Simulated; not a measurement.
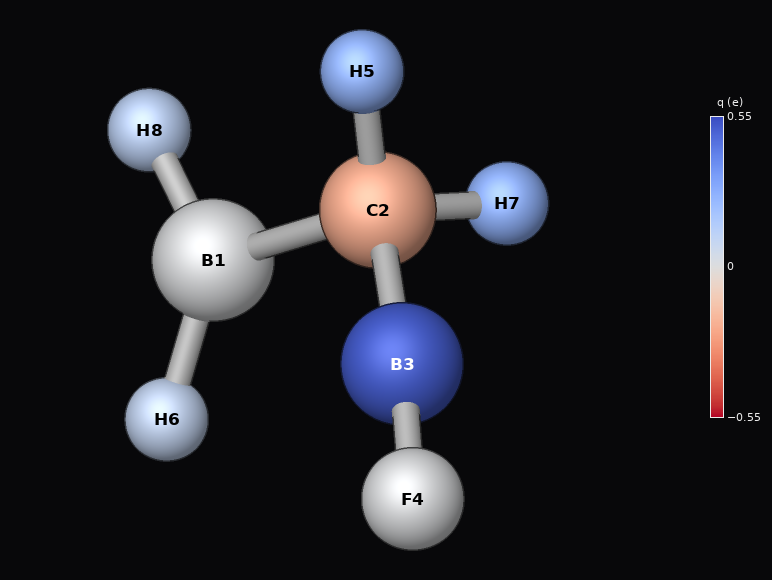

Atoms are coloured by their Mulliken charges. The species has charge +1 and is a spin singlet. The geometry was computed by an optimisation with PBE0-D4/def2-TZVP. No frequency run is at hand to confirm it as a minimum. Level of theory: RKS PBE0-D4/def2-TZVP.

List the Mulliken charges.

```
atom  value (e)
  B1       0.00
  C2      −0.21
  B3       0.50
  F4       0.01
  H5       0.24
  H6       0.09
  H7       0.25
  H8       0.11
```

Mulliken values depend strongly on the basis set and can even reverse the polarity of a bond.

Timing: a run of the PBE0-D4/def2-TZVP calculation behind this (8 atoms in its input) took 20 s of wall time on 2 threads of Arm Neoverse V1. The host was shared, so the time is rough. The program was a development build.
